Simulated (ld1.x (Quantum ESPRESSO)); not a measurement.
Gd: pseudopotential generation

System: gadolinium (Gd, Z = 64), core [Kr] 4d10, reference valence 4f7 5s2 5p6 5d1 6s1.75 6p0 (an ion of charge +0.25), valence charge 18.
Method: PAW potential, PBE, scalar-relativistic, made with ld1.x (Quantum ESPRESSO) 7.5.

**The input**
```
 &input
   title='Gd', zed=64., rel=1, dft='PBE', iswitch=3,
   config='[Xe] 4f7 5d1 6s1.75 6p0',
   nld=4, rlderiv=3.70, eminld=-6.0, emaxld=5.0, deld=0.02
 /
 &inputp
   pseudotype=3, lpaw=.true., tm=.true., lloc=-1, rcloc=2.05,
   nlcc=.true., new_core_ps=.true., rcore=1.30,
   which_augfun='BESSEL', rmatch_augfun=0.85,
   file_pseudopw='Gd.UPF', file_wfcaegen='ae.wfc', file_wfcncgen='nc.wfc', file_beta='beta', file_chi='chi', file_wfcusgen='us.wfc'
 /
8
5S  1  0   2.00   0.00  2.05  2.35  0.0
6S  2  0   1.75   0.00  2.05  2.35  0.0
5P  2  1   6.00   0.00  2.05  2.35  0.0
6P  3  1   0.00   0.00  2.05  2.35  0.0
5D  3  2   1.00   0.00  2.75  3.40  0.0
5D  3  2   0.00   0.15  2.75  3.40  0.0
4F  4  3   7.00   0.00  0.90  1.05  0.0
4F  4  3   0.00  -0.40  0.90  1.05  0.0
 &test
   configts(1)='4f7 5s2 5p6 5d1 6s1.75 6p0'
 /
```

**Input of the test run**
```
 &input
   title='Gd', zed=64., rel=1, dft='PBE', iswitch=2,
   config='[Xe] 4f7 5d1 6s1.75 6p0'
 /
 &test
   file_pseudo='Gd.UPF', nconf=8,
   configts(1)='4f7 5s2 5p6 5d1 6s1.75 6p0',
   configts(2)='4f7 5s2 5p6 5d1 6s2 6p0',
   configts(3)='4f7 5s2 5p6 5d1 6s1 6p0',
   configts(4)='4f7 5s2 5p6 5d1 6s0 6p0',
   configts(5)='4f7 5s2 5p6 5d2 6s0 6p0',
   configts(6)='4f6 5s2 5p6 5d0 6s0 6p0',
   configts(7)='4f7 5s2 5p6 5d0 6s2 6p1',
   configts(8)='4f7 5s2 5p6 5d2 6s1 6p0'
 /
```

Hardware: 1 CPU thread, shared host.

Launched with:
```bash
ld1.x < Gd.in > Gd.out
```

**The program's output**
```
     Program LD1 v.7.5
     --------------------------- All-electron run ----------------------------

     Gd
     scalar relativistic calculation

     atomic number is 64.00
     dft =PBE   lsd =0 sic =0 latt =0  beta=0.20 tr2=1.0E-14
     Exchange-correlation= PBE
                           (   1   4   3   4   0   0   0)
     mesh =1263 r(mesh) = 101.10069 a.u. xmin = -7.00 dx = 0.01250
     1 Ry =  13.60569312 eV, c = 137.03599908

     n l     nl                  e(Ry)          e(Ha)          e(eV)
     1 0     1S 1( 2.00)     -3682.7547     -1841.3774    -50106.4306
     2 0     2S 1( 2.00)      -608.1600      -304.0800     -8274.4388
     2 1     2P 1( 6.00)      -541.1709      -270.5854     -7363.0048
     3 0     3S 1( 2.00)      -134.9087       -67.4543     -1835.5264
     3 1     3P 1( 6.00)      -114.1597       -57.0798     -1553.2218
     4 0     4S 1( 2.00)       -27.2609       -13.6304      -370.9030
     4 1     4P 1( 6.00)       -20.4222       -10.2111      -277.8580
     3 2     3D 1(10.00)       -86.7847       -43.3924     -1180.7666
     5 0     5S 1( 2.00)        -3.7636        -1.8818       -51.2064
     5 1     5P 1( 6.00)        -2.1117        -1.0559       -28.7313
     4 2     4D 1(10.00)       -10.9648        -5.4824      -149.1833
     4 3     4F 1( 7.00)        -0.7469        -0.3734       -10.1618
     5 2     5D 1( 1.00)        -0.2869        -0.1434        -3.9028
     6 0     6S 1( 1.75)        -0.3932        -0.1966        -5.3504
     6 1     6P 1( 0.00)        -0.1737        -0.0868        -2.3628

     final scf error:  6.1E-16 reached in  34 iterations

     Etot =  -22542.160635 Ry,  -11271.080318 Ha, -306701.719930 eV

     Ekin =   24207.902195 Ry,   12103.951098 Ha,  329365.288423 eV
     Encl =  -54983.270351 Ry,  -27491.635175 Ha, -748085.503291 eV
     Eh   =    8730.168703 Ry,    4365.084352 Ha,  118779.996287 eV
     Exc  =    -496.961183 Ry,    -248.480591 Ha,   -6761.501349 eV

     normalization and overlap integrals

     s(1S/1S) =  1.000000  <r> =   0.0219  <r2> =    0.0007  r(max) =   0.0140
     s(2S/2S) =  1.000000  <r> =   0.0933  <r2> =    0.0103  r(max) =   0.0794
     s(2P/2P) =  1.000000  <r> =   0.0824  <r2> =    0.0083  r(max) =   0.0642
     s(3S/3S) =  1.000000  <r> =   0.2444  <r2> =    0.0682  r(max) =   0.2239
     s(3P/3P) =  1.000000  <r> =   0.2430  <r2> =    0.0684  r(max) =   0.2212
     s(4S/4S) =  1.000000  <r> =   0.5528  <r2> =    0.3448  r(max) =   0.5174
     s(4P/4P) =  1.000000  <r> =   0.5851  <r2> =    0.3893  r(max) =   0.5372
     s(3D/3D) =  1.000000  <r> =   0.2212  <r2> =    0.0575  r(max) =   0.1811
     s(5S/5S) =  1.000000  <r> =   1.3325  <r2> =    1.9971  r(max) =   1.1956
     s(5P/5P) =  1.000000  <r> =   1.5605  <r2> =    2.7677  r(max) =   1.3547
     s(4D/4D) =  1.000000  <r> =   0.6359  <r2> =    0.4690  r(max) =   0.5577
     s(4F/4F) =  1.000000  <r> =   0.8658  <r2> =    0.9884  r(max) =   0.5647
     s(5D/5D) =  1.000000  <r> =   2.7605  <r2> =    9.3400  r(max) =   1.9467
     s(6S/6S) =  1.000000  <r> =   3.8980  <r2> =   17.2106  r(max) =   3.3321
     s(6P/6P) =  1.000000  <r> =   5.3022  <r2> =   32.1255  r(max) =   4.3869

     ------------------------ End of All-electron run ------------------------

     --------------------- Generating PAW atomic setup --------------------

      Generating local potential from pseudized AE potential:
      Matching radius rcloc =   2.0500

      Local pseudo, rcloc= 2.046 Estimated cut-off energy=     5.94 Ry

      Computing core charge for nlcc:

       r > 1.30 : true rho core
      Core charge pseudized with two Bessel functions
      Integrated core pseudo-charge :   6.91
      Wfc-us  5S rcutus= 2.378  Estimated cut-off energy=    10.04 Ry
      Wfc-us  6S rcutus= 2.378  Estimated cut-off energy=    20.43 Ry
      Wfc-us  5P rcutus= 2.378  Estimated cut-off energy=    15.02 Ry
      Wfc-us  6P rcutus= 2.378  Estimated cut-off energy=    27.48 Ry
      Wfc-us  5D rcutus= 3.374  Estimated cut-off energy=    10.17 Ry
      Wfc-us  5D rcutus= 3.374  Estimated cut-off energy=    15.22 Ry
      Wfc-us  4F rcutus= 1.042  Estimated cut-off energy=   144.81 Ry
      Wfc-us  4F rcutus= 1.042  Estimated cut-off energy=   146.85 Ry

     Required augmentation: BESSEL   radius:    0.850000
     Suggested rho cutoff for augmentation: 212.43 Ry

     Estimated PAW energy = -682.877183 Ryd

     The PAW screened D coefficients
     3.86664     3.49835     0.00000     0.00000     0.00000     0.00000
     0.00000     0.00000
     3.49835     2.16598     0.00000     0.00000     0.00000     0.00000
     0.00000     0.00000
     0.00000     0.00000     0.49381     0.61515     0.00000     0.00000
     0.00000     0.00000
     0.00000     0.00000     0.61515     0.23615     0.00000     0.00000
     0.00000     0.00000
     0.00000     0.00000     0.00000     0.00000    -0.10383    -0.01234
     0.00000     0.00000
     0.00000     0.00000     0.00000     0.00000    -0.01234     0.01584
     0.00000     0.00000
     0.00000     0.00000     0.00000     0.00000     0.00000     0.00000
    -8.78261    -5.06062
     0.00000     0.00000     0.00000     0.00000     0.00000     0.00000
    -5.06062    -2.91842

     The PAW descreened D coefficients (US)
    -0.16456    -2.82339     0.00000     0.00000     0.00000     0.00000
     0.00000     0.00000
    -2.82339    -2.59761     0.00000     0.00000     0.00000     0.00000
     0.00000     0.00000
     0.00000     0.00000     1.25343    -1.47585     0.00000     0.00000
     0.00000     0.00000
     0.00000     0.00000    -1.47585    -1.20923     0.00000     0.00000
     0.00000     0.00000
     0.00000     0.00000     0.00000     0.00000     4.94631     2.98163
     0.00000     0.00000
     0.00000     0.00000     0.00000     0.00000     2.98163     1.73739
     0.00000     0.00000
     0.00000     0.00000     0.00000     0.00000     0.00000     0.00000
    -3.81895    -2.10129
     0.00000     0.00000     0.00000     0.00000     0.00000     0.00000
    -2.10129    -1.15294

     ------------------- End of pseudopotential generation -------------------

     --------------------------- All-electron run ----------------------------

     Gd
     scalar relativistic calculation

     atomic number is 64.00
     dft = SLA  PW   PBX  PBC   lsd =0 sic =0 latt =0  beta=0.20 tr2=1.0E-14
     Exchange-correlation=  SLA  PW   PBX  PBC
                           (   1   4   3   4   0   0   0)
     mesh =1263 r(mesh) = 101.10069 a.u. xmin = -7.00 dx = 0.01250
     1 Ry =  13.60569312 eV, c = 137.03599908

     n l     nl                  e(Ry)          e(Ha)          e(eV)
     1 0     1S 1( 2.00)     -3682.7547     -1841.3774    -50106.4306
     2 0     2S 1( 2.00)      -608.1600      -304.0800     -8274.4388
     2 1     2P 1( 6.00)      -541.1709      -270.5854     -7363.0048
     3 0     3S 1( 2.00)      -134.9087       -67.4543     -1835.5264
     3 1     3P 1( 6.00)      -114.1597       -57.0798     -1553.2218
     4 0     4S 1( 2.00)       -27.2609       -13.6304      -370.9030
     4 1     4P 1( 6.00)       -20.4222       -10.2111      -277.8580
     3 2     3D 1(10.00)       -86.7847       -43.3924     -1180.7666
     5 0     5S 1( 2.00)        -3.7636        -1.8818       -51.2064
     5 1     5P 1( 6.00)        -2.1117        -1.0559       -28.7313
     4 2     4D 1(10.00)       -10.9648        -5.4824      -149.1833
     4 3     4F 1( 7.00)        -0.7469        -0.3734       -10.1618
     5 2     5D 1( 1.00)        -0.2869        -0.1434        -3.9028
     6 0     6S 1( 1.75)        -0.3932        -0.1966        -5.3504
     6 1     6P 1( 0.00)        -0.1737        -0.0868        -2.3628

     final scf error:  6.1E-16 reached in  34 iterations

     Etot =  -22542.160635 Ry,  -11271.080318 Ha, -306701.719930 eV

     Ekin =   24207.902195 Ry,   12103.951098 Ha,  329365.288423 eV
     Encl =  -54983.270351 Ry,  -27491.635175 Ha, -748085.503291 eV
     Eh   =    8730.168703 Ry,    4365.084352 Ha,  118779.996287 eV
     Exc  =    -496.961183 Ry,    -248.480591 Ha,   -6761.501349 eV

     normalization and overlap integrals

     s(1S/1S) =  1.000000  <r> =   0.0219  <r2> =    0.0007  r(max) =   0.0140
     s(2S/2S) =  1.000000  <r> =   0.0933  <r2> =    0.0103  r(max) =   0.0794
     s(2P/2P) =  1.000000  <r> =   0.0824  <r2> =    0.0083  r(max) =   0.0642
     s(3S/3S) =  1.000000  <r> =   0.2444  <r2> =    0.0682  r(max) =   0.2239
     s(3P/3P) =  1.000000  <r> =   0.2430  <r2> =    0.0684  r(max) =   0.2212
     s(4S/4S) =  1.000000  <r> =   0.5528  <r2> =    0.3448  r(max) =   0.5174
     s(4P/4P) =  1.000000  <r> =   0.5851  <r2> =    0.3893  r(max) =   0.5372
     s(3D/3D) =  1.000000  <r> =   0.2212  <r2> =    0.0575  r(max) =   0.1811
     s(5S/5S) =  1.000000  <r> =   1.3325  <r2> =    1.9971  r(max) =   1.1956
     s(5P/5P) =  1.000000  <r> =   1.5605  <r2> =    2.7677  r(max) =   1.3547
     s(4D/4D) =  1.000000  <r> =   0.6359  <r2> =    0.4690  r(max) =   0.5577
     s(4F/4F) =  1.000000  <r> =   0.8658  <r2> =    0.9884  r(max) =   0.5647
     s(5D/5D) =  1.000000  <r> =   2.7605  <r2> =    9.3400  r(max) =   1.9467
     s(6S/6S) =  1.000000  <r> =   3.8980  <r2> =   17.2106  r(max) =   3.3321
     s(6P/6P) =  1.000000  <r> =   5.3022  <r2> =   32.1255  r(max) =   4.3869

     ------------------------ End of All-electron run ------------------------

     Computing logarithmic derivative in   3.70575
     Computing logarithmic derivative in   3.70575
     Computing the partial wave expansion
     R is outside the sphere for l=    0 j= 0.00
     R is outside the sphere for l=    0 j= 0.00
     R is outside the sphere for l=    1 j= 0.00
     R is outside the sphere for l=    1 j= 0.00
     R is outside the sphere for l=    2 j= 0.00
     R is outside the sphere for l=    2 j= 0.00
     R is outside the sphere for l=    3 j= 0.00
     R is outside the sphere for l=    3 j= 0.00

     ---------------------- Testing the pseudopotential ----------------------

     Gd
     scalar relativistic calculation

     atomic number is 64.00   valence charge is 18.00
     dft = SLA  PW   PBX  PBC   lsd =0 sic =0 latt =0  beta=0.20 tr2=1.0E-14
     mesh =1263 r(mesh) = 101.10069 xmin = -7.00 dx = 0.01250

     n l     nl             e AE (Ry)        e PS (Ry)    De AE-PS (Ry)
     4 3     4F   1( 7.00)       -0.74687       -0.74710        0.00023
     1 0     5S   1( 2.00)       -3.76360       -3.76365        0.00004
     2 1     5P   1( 6.00)       -2.11171       -2.11178        0.00006
     3 2     5D   1( 1.00)       -0.28685       -0.28690        0.00005
     2 0     6S   1( 1.75)       -0.39324       -0.39321       -0.00003
     3 1     6P   1( 0.00)       -0.17366       -0.17365       -0.00001

     eps = 9.2E-15  iter = 18

     Etot =  -22542.160635 Ry,  -11271.080318 Ha, -306701.719930 eV
     Etotps =  -682.877169 Ry,    -341.438584 Ha,   -9291.017201 eV

     Ekin =     422.520028 Ry,     211.260014 Ha,    5748.677843 eV
     Encl =    -809.947852 Ry,    -404.973926 Ha,  -11019.901918 eV
     Ehrt =     201.511364 Ry,     100.755682 Ha,    2741.701785 eV
     Ecxc =    -496.960710 Ry,    -248.480355 Ha,   -6761.494912 eV
     (Ecc =     -13.014897 Ry,      -6.507448 Ha,    -177.076692 eV)

     ---------------------- End of pseudopotential test ----------------------
```

**Output of the test run (extracts)**
```
     ---------------------- Testing the pseudopotential ----------------------

     Gd
     scalar relativistic calculation

     atomic number is 64.00   valence charge is 18.00
     dft =SLA  PW   PBX  PBC   lsd =0 sic =0 latt =0  beta=0.20 tr2=1.0E-14
     mesh =1263 r(mesh) = 101.10069 xmin = -7.00 dx = 0.01250

     n l     nl             e AE (Ry)        e PS (Ry)    De AE-PS (Ry)
     4 3     4F   1( 7.00)       -0.74687       -0.74710        0.00023
     1 0     5S   1( 2.00)       -3.76360       -3.76365        0.00004
     2 1     5P   1( 6.00)       -2.11171       -2.11178        0.00006
     3 2     5D   1( 1.00)       -0.28685       -0.28690        0.00005
     2 0     6S   1( 1.75)       -0.39324       -0.39321       -0.00003
     3 1     6P   1( 0.00)       -0.17366       -0.17365       -0.00001

     eps = 3.9E-15  iter = 16

     Etot =  -22542.160635 Ry,  -11271.080318 Ha, -306701.719932 eV
     Etotps =  -682.877174 Ry,    -341.438587 Ha,   -9291.017267 eV

     Ekin =     422.520036 Ry,     211.260018 Ha,    5748.677947 eV
     Encl =    -809.947867 Ry,    -404.973933 Ha,  -11019.902120 eV
     Ehrt =     201.511367 Ry,     100.755684 Ha,    2741.701825 eV
     Ecxc =    -496.960710 Ry,    -248.480355 Ha,   -6761.494920 eV
     (Ecc =     -13.014897 Ry,      -6.507448 Ha,    -177.076692 eV)

     ---------------------- End of pseudopotential test ----------------------
```

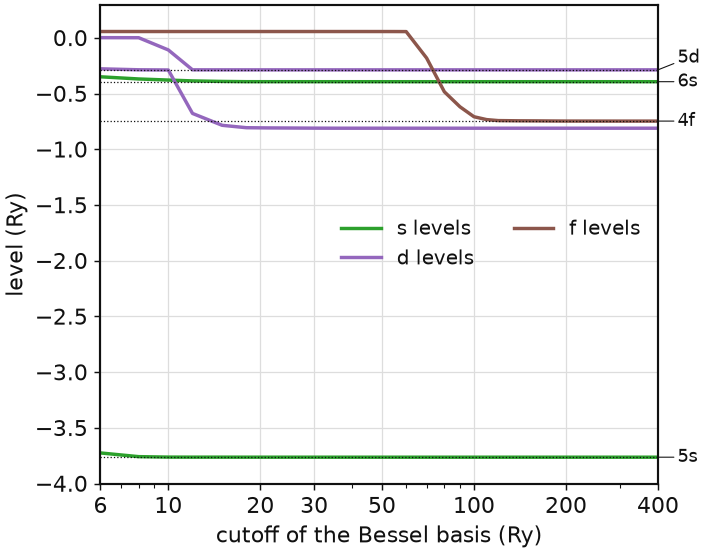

*The pseudo-atom Hamiltonian at the reference potential is diagonalised in spherical Bessel functions (20 bohr box) up to the cutoff. Curves: the lowest levels of each channel that holds a bound state. Dotted lines: the all-electron valence levels.*

- Ghost states: ghost state below the valence levels: d at -11.0 eV (p not tested). A ghost is a state of the pseudo-atom that lies below a valence level of its channel, or is bound in a channel without one, and matches no all-electron valence level; bound levels above the valence ones can be real empty states. In Ry: d -0.81.
- All-electron valence levels: 5s: -3.8 Ry; 6s: -0.39 Ry; 5d: -0.29 Ry; 4f: -0.75 Ry.
- Onset of the ghost: the lowest d curve lies clearly below the lowest valence level of its channel from about 12 Ry on and ends at -0.81 Ry. The potential isn't sound: its overlap operator has a negative eigenvalue, -0.068.

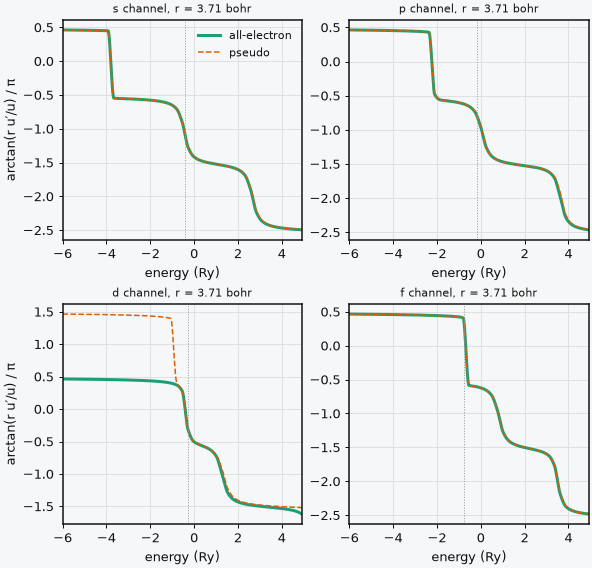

*Unwrapped phase arctan(r u′/u) in units of π against energy, all-electron (solid) and pseudo (dashed); the pseudo phase is matched to the all-electron one at the reference energy. Here u = r R(r). A near-vertical step is a level narrower than the spacing of the points behind the curves. The dotted line marks the reference energy of the channel.*

- Range over which the phases agree within 0.05 rad: s: up to about 2.5 Ry; p: up to about 3.4 Ry; d: between about -0.7 and 1.0 Ry; f: up to about 3.5 Ry.
- First channel to depart above its reference energy: the d channel: its phase error passes 0.05 rad 1.3 Ry above its reference energy, against 2.9 Ry for s.
- Ghost states: Going away from the reference energies, the phases part by more than π/2 in: d at about -0.9 Ry (below its reference energy, pseudo phase higher, at the flagged ghost). Such a step is either a state that only one of the two atoms has or an ordinary level shifted in energy. The separate test gives: ghost state below the valence levels: d at -11.0 eV (p not tested).

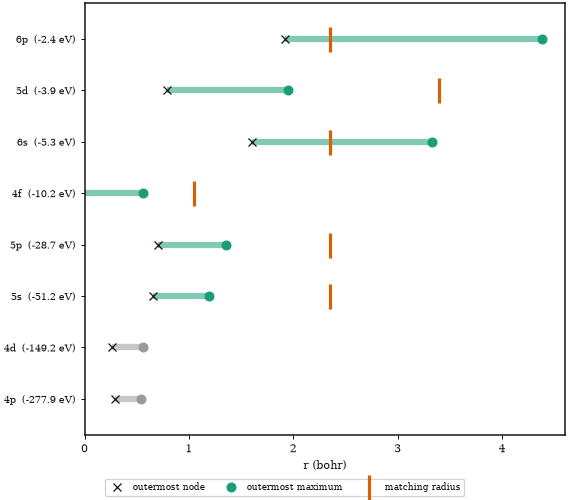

*Outer shells of the all-electron reference atom: each bar runs from the outermost node (or the nucleus) to the outermost maximum of u(r); the tick is the radius chosen for the pseudo-wave. Shells without a tick have no pseudo-wave of their own. Levels, nodes and maxima are from ld1.x, scalar-relativistic.*

- Radii against the shells: 5s: 2.35 bohr, outside the maximum; 5p: 2.35 bohr, outside the maximum; 4f: 1.05 bohr, outside the maximum; 6s: 2.35 bohr, between node and maximum; 5d: 3.40 bohr, outside the maximum; 6p: 2.35 bohr, between node and maximum.

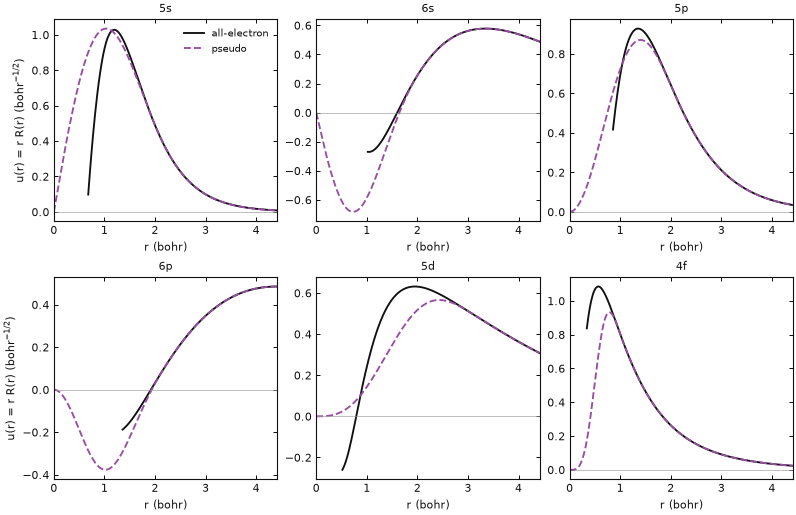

*Partial waves u(r) = r R(r), all-electron (solid) and pseudo (dashed). The innermost oscillations of some all-electron curves aren't drawn. Reference configuration 4f7 5s2 5p6 5d1 6s1.75 6p0.*

- Matching radii: 5s at 2.35 bohr; 6s at 2.35 bohr; 5p at 2.35 bohr; 6p at 2.35 bohr; 5d at 3.40 bohr; 4f at 1.05 bohr. The curves merge smoothly, so the plot gives these only roughly.
- Nodes of the pseudo-waves: 5s has no node; 6s has a node at about 1.6 bohr; 5p has no node; 6p has a node at about 1.9 bohr; 5d has no node; 4f has no node. A node in 6s and 6p is allowed, since a lower shell of the same l is also in the valence. The potential isn't sound: its ghost test gives ghost state below the valence levels: d at -11.0 eV (p not tested); its overlap operator has a negative eigenvalue, -0.068.

**Summary**

- outcome: generated, but the overlap operator is not positive, so unusable
- ghost test: ghost state below the valence levels: d at -11.0 eV (p not tested) (spherical-Bessel basis up to 400 Ry, 20 bohr box)
- configuration tests: test run stopped at test 1 of 7 (negative rho)
- lowest eigenvalue of the overlap operator S in a Bessel basis (separate test): -0.068 (p channel); it is negative, so in a basis up to 400 Ry S is not positive definite
- range over which the phases arctan(r u′/u) at the test radius agree within 0.05 rad (a looser test near the poles than one of phase shifts): s: up to about 2.5 Ry; p: up to about 3.4 Ry; d: between about -0.7 and 1.0 Ry; f: up to about 3.5 Ry
- wall time: 1.9 s

**Remarks**

The potential has a bound ghost state, so it can't be used as it stands. The p channel couldn't be tested for ghost states or cutoffs, since the overlap operator isn't positive definite there.
